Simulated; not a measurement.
# H on a two-dimensional sheet of InSe of the M2X2 type: a line through an energy map, part 3 of 3

One line of a two-coordinate grid on H on a two-dimensional sheet of InSe of the M2X2 type (4 atoms of substrate and one adsorbate in a 1 × 1 cell): position of H5 along the second surface vector, from above Se3 is varied, at position of H5 along the first surface vector, from above Se3 = 0.000.

DFT PBE+D3(BJ), scalar-relativistic, plane waves, PAW. Earlier steps stand in the parts before.

### Step 6. The run at (0/9, 6/9) of the map's two axes

Input file input.yaml:

```yaml
crystal:
  lattice:
    - [4.0270578145, 0.0, 0.0]
    - [-2.0135289073, 3.4875343699, 0.0]
    - [0.0, 0.0, 22.3860475324]
  atoms:
    - { symbol: In, position: [0.0, 0.0, 0.3614133163] }
    - { symbol: In, position: [0.0, 0.0, 0.23655055] }
    - { symbol: Se, position: [0.3333333333, 0.6666666667, 0.4192811401] }
    - { symbol: Se, position: [0.3333333333, 0.6666666667, 0.1786827261] }
    - { symbol: H, position: [0.3333333333, 1.3333333333, 0.5532931847], spin: 1.0 }
basis:
  ecutwfc: 420
kpoints:
  mp_grid: { grid: [9, 9, 1] }
hamiltonian:
  xc: pbe
  pseudopotentials: { kind: paw, paw: { folder: soft_1 } }
  dispersion: d3bj
scf:
  occupations: { method: gaussian, width: 0.05 }
output:
  forces: true
  eigenvalues: true
  populations: true
magnetization:
  spin_polarized: true
efield:
  axis: 3
  dipole_correction: true
  ramp_width: 0.04
```

On the command line:

```console
$ dft run input.yaml --threads 1 --pin off --max-ram 3072MiB --backend cpu --events-out ev --progress --plain --runs-dir out
```

Output:

```text
Warning: RAYON_NUM_THREADS=1 ignored (pool sized by the plan → 1); use --threads N
Engine: dft, aarch64-unknown-linux-gnu
Pseudopotentials: kind: paw
Pseudopotential: In, paw, valence charge 13, recommended cutoff 420 eV (normal), <dir>
Pseudopotential: Se, paw, valence charge 16, recommended cutoff 420 eV (normal), <dir>
Pseudopotential: H, paw, valence charge 1, recommended cutoff 420 eV (normal), <dir>
Functional definition: PBE
  parameter kappa = 0.804
  parameter beta = 0.06672455060314922
  exchange = pbe_x(kappa = kappa, mu = beta*pi^2/3)
  correlation = pbe_c(beta = beta)
Crystal: 5 atoms, lattice volume = 314.401 Å³
Basis set: ecut = 420 eV, 6195 PW (Γ), exchange–correlation on 54×54×300 points (8 copies of the dense FFT grid, shifted against one another)
Bands: 36, of which v1, the nominal top of the filled ones, is band 30 counted from 1 (29 counted from 0)
Symmetry: 1 space group operations
k-points: 41 of 81 (time reversal used)
Non-local potential: In, projectors of the file, l = 0: 2, l = 1: 2, l = 2: 2, l = 3: 1
Non-local potential: Se, projectors of the file, l = 0: 2, l = 1: 2, l = 2: 3, l = 3: 1
Non-local potential: H, projectors of the file, l = 0: 2, l = 1: 1
PAW form: soft (Blöchl's): semilocal exchange-correlation on the pseudo side does not see the compensation charge
PAW one-centre angular grid: In, 590 points (default); XC on 64 Gauss nodes
PAW one-centre angular grid: Se, 590 points (default); XC on 64 Gauss nodes
PAW one-centre angular grid: H, 110 points (default); XC on 64 Gauss nodes
Starting moments: Σ|m| = 1 μB on 1 of 5 sites
Initial wavefunctions: pseudopotential atomic-orbital guess
Functional: x = pbe(κ = 0.804, μ = 0.2195149727645171), c = pbe(β = 0.06672455060314922)
SCF iter   1: F=—  HF=-22151.066060 eV  |F-HF|=—  |Δ(HF+E_count)|=         —  Δρ=9.50e-3 (↑9.50e-3 ↓8.91e-3)  dr2=2.01e0  dr2_m=9.04e-3  M=1.000 μB ∫|m|=1.005 μB  β_m=1.00  ethr=3.10e-3  p=-0.000 e·Å  D=-7.46e-7 V/Å  ΔV_dip=0.00 eV  dr2_dipole=2.43e-4  V_vac-E_F(+/−)=5.73/5.73 eV  ⟨swp⟩=8.9  Hψ=14493  notcnv=0
efield: sawtooth ramp at fractional position 0.8460 (placed from the atoms, in the widest stretch of the axis that holds none; the zero of the levels goes with the place), width 0.0400; the density the first Hamiltonian is built on has a dipole p = -0.000 e·Å; the dipole correction subtracts the counter field D = -7.46e-7 V/Å, which shifts the + side's vacuum level by +0.00 eV against the − side's; the planar-averaged density in the ramp window peaks in size at 1.4e-5 e/Å³
preconditioner: auto → Resta (q_TF=auto, 2.064 Å⁻¹)  ε∞=2.0  [insulator: Δε(μ)=1.516 eV  Ē_g=13.265 eV  σ=0.050 eV  W_gap=1.00  n_scr=56 (ndim 8)  ℏωp=13.1 eV  f_vac=0.558  D(μ)=0.00/eV (n_scr^D=0)  ε∞_Penn≈2.0  vacuum switching on, ρ_ref=1.3e-2 e/Å³]
spin=Collinear: Resta preconditioning applied to the charge; magnetization (m = ρ↑ − ρ↓) channel mixes plain (no charge-response kernel on spin).
SCF iter   2: F=—  HF=-22150.680586 eV  |F-HF|=—  |Δ(HF+E_count)|=   3.85e-1  Δρ=5.85e-3 (↑5.85e-3 ↓5.54e-3)  dr2=4.53e-1  dr2_m=2.71e-3  M=1.000 μB ∫|m|=1.009 μB  β_m=1.00  ethr=3.10e-3  p=-0.005 e·Å  D=-2.86e-3 V/Å  ΔV_dip=0.06 eV  dr2_dipole=7.96e-5  V_vac-E_F(+/−)=5.79/5.72 eV  ⟨swp⟩=3.0  Hψ=4416  notcnv=0  defer=99  κ⁻¹=1.0e0(r=1)
SCF iter   3: F=—  HF=-22150.619348 eV  |F-HF|=—  |Δ(HF+E_count)|=   6.12e-2  Δρ=3.64e-3 (↑3.64e-3 ↓3.45e-3)  dr2=1.38e-1  dr2_m=9.41e-4  M=1.000 μB ∫|m|=1.011 μB  β_m=1.00  ethr=7.68e-4  p=-0.002 e·Å  D=-9.38e-4 V/Å  ΔV_dip=0.02 eV  dr2_dipole=7.11e-5  V_vac-E_F(+/−)=5.53/5.51 eV  ⟨swp⟩=2.8  Hψ=4025  notcnv=0  defer=100  κ⁻¹=5.5e-2(r=2)
SCF iter   4: F=—  HF=-22150.614148 eV  |F-HF|=—  |Δ(HF+E_count)|=   5.20e-3  Δρ=1.31e-3 (↑1.31e-3 ↓1.31e-3)  dr2=1.71e-2  dr2_m=6.91e-5  M=1.000 μB ∫|m|=1.011 μB  β_m=1.00  ethr=2.34e-4  p=-0.007 e·Å  D=-4.10e-3 V/Å  ΔV_dip=0.09 eV  dr2_dipole=5.04e-4  V_vac-E_F(+/−)=5.27/5.18 eV  ⟨swp⟩=3.0  Hψ=4771  notcnv=0  defer=100  κ⁻¹=6.1e-3(r=3)
SCF iter   5: F=—  HF=-22150.615604 eV  |F-HF|=—  |Δ(HF+E_count)|=   1.46e-3  Δρ=7.43e-4 (↑7.43e-4 ↓7.33e-4)  dr2=5.94e-3  dr2_m=1.45e-5  M=1.000 μB ∫|m|=1.011 μB  β_m=1.20  ethr=2.89e-5  p=0.001 e·Å  D=5.27e-4 V/Å  ΔV_dip=-0.01 eV  dr2_dipole=5.05e-4  V_vac-E_F(+/−)=5.21/5.22 eV  ⟨swp⟩=1.9  Hψ=3312  notcnv=0  defer=100
Mixer restart at iter 5: flushing history
spin-set hold released at iteration 5 (site moments contracting): the magnetisation degrees of freedom join the quasi-Newton model from the next iteration; the mixer history was flushed
SCF iter   6: F=—  HF=-22150.614930 eV  |F-HF|=—  |Δ(HF+E_count)|=   6.74e-4  Δρ=5.06e-4 (↑5.06e-4 ↓5.06e-4)  dr2=2.91e-3  dr2_m=6.08e-7  M=1.000 μB ∫|m|=1.011 μB  β_m=0.41  ethr=1.01e-5  p=-0.006 e·Å  D=-3.33e-3 V/Å  ΔV_dip=0.07 eV  dr2_dipole=3.05e-4  V_vac-E_F(+/−)=5.24/5.17 eV  ⟨swp⟩=2.7  Hψ=3507  notcnv=0  defer=100
density mixer auto → msr1: gapped (density of states about μ 0.05 of a free-electron gas's, 56 screened modes)
SCF iter   7: F=—  HF=-22150.616097 eV  |F-HF|=—  |Δ(HF+E_count)|=   1.17e-3  Δρ=3.16e-4 (↑3.16e-4 ↓3.16e-4)  dr2=1.92e-3  dr2_m=1.48e-7  M=1.000 μB ∫|m|=1.011 μB  β_m=0.49  ethr=4.94e-6  p=0.001 e·Å  D=8.46e-4 V/Å  ΔV_dip=-0.02 eV  dr2_dipole=4.05e-4  V_vac-E_F(+/−)=5.19/5.21 eV  ⟨swp⟩=1.9  Hψ=3475  notcnv=0  defer=111
SCF iter   8: F=—  HF=-22150.616598 eV  |F-HF|=—  |Δ(HF+E_count)|=   5.01e-4  Δρ=7.87e-5 (↑7.52e-5 ↓7.87e-5)  dr2=6.15e-5  dr2_m=5.69e-6  M=1.000 μB ∫|m|=1.011 μB  β_m=0.55  ethr=3.25e-6  p=-0.001 e·Å  D=-7.70e-4 V/Å  ΔV_dip=0.02 eV  dr2_dipole=1.63e-6  V_vac-E_F(+/−)=5.19/5.17 eV  ⟨swp⟩=2.3  Hψ=3599  notcnv=0  defer=111
SCF iter   9: F=—  HF=-22150.617760 eV  |F-HF|=—  |Δ(HF+E_count)|=   1.16e-3  Δρ=3.52e-5 (↑3.31e-5 ↓3.52e-5)  dr2=2.56e-5  dr2_m=2.19e-6  M=1.000 μB ∫|m|=1.011 μB  β_m=0.57  ethr=1.04e-7  p=-0.001 e·Å  D=-6.68e-4 V/Å  ΔV_dip=0.01 eV  dr2_dipole=2.71e-6  V_vac-E_F(+/−)=5.19/5.17 eV  ⟨swp⟩=2.9  Hψ=6301  notcnv=0  defer=110
SCF iter  10: F=—  HF=-22150.618375 eV  |F-HF|=—  |Δ(HF+E_count)|=   6.15e-4  Δρ=3.06e-5 (↑2.31e-5 ↓3.06e-5)  dr2=1.01e-5  dr2_m=1.42e-6  M=1.000 μB ∫|m|=1.011 μB  β_m=0.78  ethr=4.34e-8  p=-0.002 e·Å  D=-9.89e-4 V/Å  ΔV_dip=0.02 eV  dr2_dipole=3.61e-6  V_vac-E_F(+/−)=5.20/5.17 eV  ⟨swp⟩=3.1  Hψ=4672  notcnv=0  defer=110
SCF iter  11: F=—  HF=-22150.618684 eV  |F-HF|=—  |Δ(HF+E_count)|=   3.09e-4  Δρ=1.37e-5 (↑1.37e-5 ↓1.08e-5)  dr2=2.29e-6  dr2_m=2.99e-7  M=1.000 μB ∫|m|=1.011 μB  β_m=0.86  ethr=1.71e-8  p=-0.003 e·Å  D=-1.97e-3 V/Å  ΔV_dip=0.04 eV  dr2_dipole=3.61e-7  V_vac-E_F(+/−)=5.22/5.17 eV  ⟨swp⟩=3.3  Hψ=5119  notcnv=0  defer=110
SCF iter  12: F=—  HF=-22150.618706 eV  |F-HF|=—  |Δ(HF+E_count)|=   2.22e-5  Δρ=4.69e-6 (↑4.34e-6 ↓4.69e-6)  dr2=7.79e-7  dr2_m=8.43e-9  M=1.000 μB ∫|m|=1.011 μB  β_m=0.84  ethr=3.88e-9  p=-0.004 e·Å  D=-2.59e-3 V/Å  ΔV_dip=0.06 eV  dr2_dipole=1.79e-7  V_vac-E_F(+/−)=5.23/5.18 eV  ⟨swp⟩=3.1  Hψ=5818  notcnv=0  defer=110
iter 13 met the thresholds in force, and the SCF goes on: an eigenvalue changes by 1.87 meV, over its tolerance of 0.50 meV (output.eigenvalues, Limitations)
SCF iter  13: F=-22150.618708 eV  HF=-22150.618708 eV  |F-HF|=2.49e-8  |Δ(HF+E_count)|=   1.73e-6  Δρ=1.16e-6 (↑1.16e-6 ↓1.07e-6)  dr2=2.12e-8  dr2_m=2.19e-10  M=1.000 μB ∫|m|=1.011 μB  β_m=0.81  ethr=1.69e-10  p=-0.004 e·Å  D=-2.41e-3 V/Å  ΔV_dip=0.05 eV  dr2_dipole=1.44e-9  V_vac-E_F(+/−)=5.23/5.17 eV  ⟨swp⟩=10.8  Hψ=13549  notcnv=0
iter 14 met the thresholds in force, and the SCF goes on: an eigenvalue changes by 1.14 meV, over its tolerance of 0.50 meV (output.eigenvalues, Limitations)
SCF iter  14: F=-22150.618708 eV  HF=-22150.618708 eV  |F-HF|=5.78e-9  |Δ(HF+E_count)|=   3.80e-8  Δρ=4.60e-7 (↑4.47e-7 ↓4.60e-7)  dr2=3.08e-9  dr2_m=4.74e-11  M=1.000 μB ∫|m|=1.011 μB  β_m=0.75  ethr=3.59e-11  p=-0.004 e·Å  D=-2.41e-3 V/Å  ΔV_dip=0.05 eV  dr2_dipole=3.43e-11  V_vac-E_F(+/−)=5.23/5.18 eV  ⟨swp⟩=2.9  Hψ=10111  notcnv=0
SCF iter  15: F=-22150.618708 eV  HF=-22150.618708 eV  |F-HF|=3.09e-10  |Δ(HF+E_count)|=   9.36e-9  Δρ=1.14e-7 (↑1.14e-7 ↓1.08e-7)  dr2=5.62e-10  dr2_m=1.01e-11  M=1.000 μB ∫|m|=1.011 μB  ethr=5.21e-12  p=-0.004 e·Å  D=-2.41e-3 V/Å  ΔV_dip=0.05 eV  dr2_dipole=2.08e-10  V_vac-E_F(+/−)=5.23/5.18 eV  ⟨swp⟩=1.5  Hψ=8813  notcnv=0
SCF 1 converged in 15 iterations: F = -22150.618708 eV  dr2 = 5.62e-10
SCF converged after 15 iterations
an eigenvalue changed by more than its tolerance at an iteration that met the thresholds in force, so the SCF went on 2 times: the last check found none over its tolerance
Magnetization: 1.0000 μB (30.0000 up, 29.0000 down)
Absolute magnetization: 1.0108 μB (∫|ρ↑−ρ↓|, with the PAW one-centre terms)
Spin contamination: 0.0005 ħ² per cell (⟨S²⟩ above its minimum at these occupations)
Per-site moments (μB) at R_I (Å): [(0.001959033931602665, 1.0978914543103266), (0.0013424491271826048, 1.0978914547597753), (0.0061685584414775925, 1.0978914543103266), (0.0027910395653476905, 1.0978914547597753), (0.8964972402854794, 1.3557332284248078)]
Free energy (F): -22150.618708 eV
Harris-Foulkes:  -22150.618708 eV  (|F-HF|=3.09e-10)
Internal energy: -22150.618708 eV  (E = F + TS)
E sigma→0 (E₀):  -22150.618708 eV
Fermi energy:    -0.512729 eV
Dipole field:    D = -0.002423 V/Å  (p = -0.004211 e·Å, saw-weighted, corrected)
Work function:   Φ+ = 5.2291 eV   Φ− = 5.1748 eV
Levels:          The Fermi level and band energies are counted from a zero that moves with the ramp; work functions are not
--- Per-component energies (eV) ---
  E_band       = -1367.350804
  E_kinetic    = 668.916584
  E_local      = -42430.198569  (includes V_loc(G=0)·N_el)
  E_nonlocal   = -53.787187
  E_hartree    = 20874.225719
  E_xc         = -463.023972
  E_vxc        = -368.277851  (∫ρ·V_xc dr)
  E_paw        = -12679.861472  (= ΣΔE_a)
  E_vpaw       = -932.254127  (= ΣTr[D̂ρ^β])
  E_aug_tail   = -0.001187  (compensation charges beyond the density's cutoff)
  E_efield     = 0.000005  (sawtooth field / dipole correction)
  E_vefield    = -0.200660  (∫n·V_field dr)
  E_ewald      = 11934.039430
  E_disp       = -0.928059  (pairwise vdW)
  E_smearing   = -0.000000  (= −TS)
  E_closure    = -0.000000  (closes the sum)
  Σ components = -22150.618708   (vs F -22150.618708, Δ=0.00e0)
--- Forces (eV/Å), atoms counted from 1 ---
  atom   1  In     0.00086011     0.00071795     0.00368755
  atom   2  In    -0.00070849     0.00059646    -0.00007582
  atom   3  Se    -0.00351862     0.00521648     0.01418835
  atom   4  Se    -0.00029831     0.00019026     0.00256540
  atom   5  H      0.00366510    -0.00672066    -0.02037092
  max |Σ_I F_I| component: 5.44e-6 eV/Å
--- Band table (eV; the first three rows and the last of 82) ---
  k-point 0 ↑: bands = ["-47.9773", "-47.9772", "-47.9693", "-47.9693", "-47.9506", "-47.9503", "-47.9408", "-47.9408", "-47.9404", "-47.9302", "-15.3383", "-15.1535", "-15.1534", "-15.0705", "-15.0705", "-15.0637", "-15.0636", "-14.8875", "-14.8874", "-14.8562", "-13.8385", "-13.7076", "-6.6790", "-4.4289", "-3.2451", "-1.7819", "-1.7811", "-1.7083", "-1.7077", "-1.2991", "0.3663", "1.5235", "3.7456", "3.7472", "4.2390", "4.4082"]
  k-point 1 ↑: bands = ["-47.9773", "-47.9772", "-47.9693", "-47.9693", "-47.9506", "-47.9503", "-47.9408", "-47.9408", "-47.9404", "-47.9301", "-15.3376", "-15.1932", "-15.1518", "-15.1151", "-15.0669", "-15.0621", "-15.0575", "-14.9151", "-14.8885", "-14.8176", "-13.7163", "-13.5918", "-6.6160", "-4.4541", "-3.2595", "-2.4162", "-2.2678", "-1.9294", "-1.8389", "-1.2586", "0.9065", "2.1121", "3.1466", "3.8577", "4.3023", "4.4958"]
  k-point 2 ↑: bands = ["-47.9772", "-47.9771", "-47.9693", "-47.9692", "-47.9506", "-47.9503", "-47.9408", "-47.9408", "-47.9403", "-47.9301", "-15.3495", "-15.2618", "-15.2078", "-15.1498", "-15.0749", "-15.0411", "-15.0393", "-14.9346", "-14.8910", "-14.7756", "-13.4074", "-13.2974", "-6.5026", "-4.7604", "-3.5353", "-3.2309", "-2.7191", "-2.2640", "-2.1384", "-1.3166", "1.4233", "1.8151", "3.4293", "3.6888", "4.0051", "4.7622"]
  k-point 40 ↓: bands = ["-47.9759", "-47.9756", "-47.9689", "-47.9687", "-47.9490", "-47.9488", "-47.9403", "-47.9402", "-47.9386", "-47.9294", "-15.4252", "-15.3210", "-15.2818", "-15.1558", "-15.0812", "-15.0104", "-15.0097", "-14.9446", "-14.8971", "-14.7308", "-12.8298", "-12.7502", "-6.6656", "-5.7730", "-3.8811", "-3.0908", "-3.0714", "-2.7579", "-1.9121", "1.3159", "1.4246", "3.1310", "3.3417", "3.6707", "3.8918", "5.5800"]
--- Löwdin populations: 5 sites ---
  site symbol       q [e]    m [muB]
     0     In     12.7656     0.0085
     1     In     12.7578     0.0024
     2     Se     16.1741    -0.0013
     3     Se     16.1793     0.0042
     4      H      1.0012     0.9837
  spilling = 0.002069 (of n_electrons = 59.000000)
```

Run time: 2.8 min. Hardware: 1 thread of Arm Neoverse V2, shared host; peak memory 0.89 GiB.

Read from this run: gap on the mesh 1.48 eV; ionisation potential 5.97 eV (top face), 5.92 eV (bottom face); electron affinity 4.49 eV (top face), 4.43 eV (bottom face).

### Step 7. The run at (0/9, 8/9) of the map's two axes

input.yaml: that of step 6 with these lines changed.

```diff
@@ -10,3 +10,3 @@
     - { symbol: Se, position: [0.3333333333, 0.6666666667, 0.1786827261] }
-    - { symbol: H, position: [0.3333333333, 1.3333333333, 0.5532931847], spin: 1.0 }
+    - { symbol: H, position: [0.3333333333, 1.5555555556, 0.5532931847], spin: 1.0 }
 basis:
```

On the command line:

```console
$ dft run input.yaml --threads 1 --pin off --max-ram 3072MiB --backend cpu --events-out ev --progress --plain --runs-dir out
```

Output, cut to the lines that bear on the results:

```text
Warning: RAYON_NUM_THREADS=1 ignored (pool sized by the plan → 1); use --threads N
[...]
[... 5 set-up lines as earlier in the session ...]
[...]
Crystal: 5 atoms, lattice volume = 314.401 Å³
[...]
  atom   3  Se    -0.00173825     0.00274029     0.00848071
  atom   4  Se    -0.00017841     0.00023269     0.00265654
  atom   5  H      0.00235797    -0.00406844    -0.00623801
[...]
--- Band table (eV; the first three rows and the last of 82) ---
[...]
--- Löwdin populations: 5 sites ---
  site symbol       q [e]    m [muB]
     0     In     12.7667     0.0149
     1     In     12.7576     0.0046
     2     Se     16.1680    -0.0016
     3     Se     16.1792     0.0069
     4      H      1.0057     0.9722
  spilling = 0.002079 (of n_electrons = 59.000000)
```

Run time: 2.6 min. Hardware: 1 thread of Arm Neoverse V2, shared host; peak memory 0.89 GiB.

Read from this run: gap on the mesh 1.42 eV; ionisation potential 6.04 eV (top face), 5.87 eV (bottom face); electron affinity 4.61 eV (top face), 4.45 eV (bottom face); dipole along +c -0.013 e·Å per cell.

### Step 8. The line in numbers

This closing draws on all 3 parts.

```
position of H5 along the second surface vector, from above Se3  step  energy (meV)  slope (meV per unit fraction)  band gap on the k-mesh (eV)  dipole moment (e·Å)
                                                         0.000     3          10.2                              0                        1.412               −0.014
                                                         0.111     –           9.1                            −19                        1.424               −0.013
                                                         0.222     4           6.2                            −32                        1.453               −0.008
                                                         0.333     –           2.5                            −31                        1.482               −0.004
                                                         0.444     5           0.0                            −13                        1.500               −0.002
                                                         0.556     –           0.0                             13                        1.500               −0.002
                                                         0.667     6           2.5                             31                        1.482               −0.004
                                                         0.778     –           6.2                             32                        1.453               −0.008
                                                         0.889     7           9.1                             19                        1.424               −0.013
```

Energies count from the lowest point of the line. Rows without a step come from runs not printed here or follow by symmetry. Slopes come from the forces (and the stress, where the cell changes), not from differences of energies.

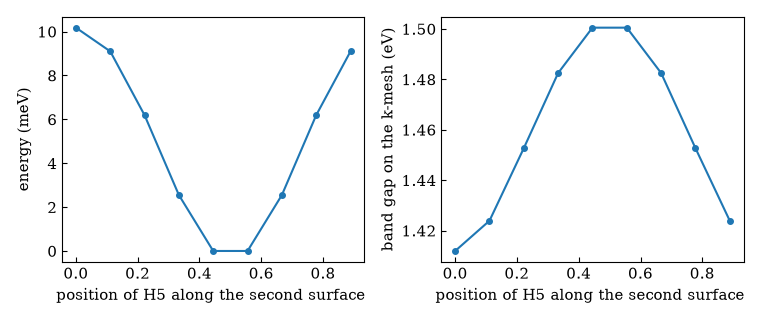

Energy and band gap on the k-mesh along the line.

**Reading.** The lowest point computed on the line is at 0.444. The highest point computed, at 0.000, lies 10.2 meV above the lowest. This is one cut through a surface in two coordinates; the map's lowest point lies off it. The host is rigid and the atom is kept to this plane, so wells and barriers of the map are not those of diffusion.

These are semilocal Kohn-Sham gaps, which aren't the measured quantity. Such gaps usually fall short of the measured ones. Spin-orbit coupling is left out, though the cell holds In; it can move the gap.
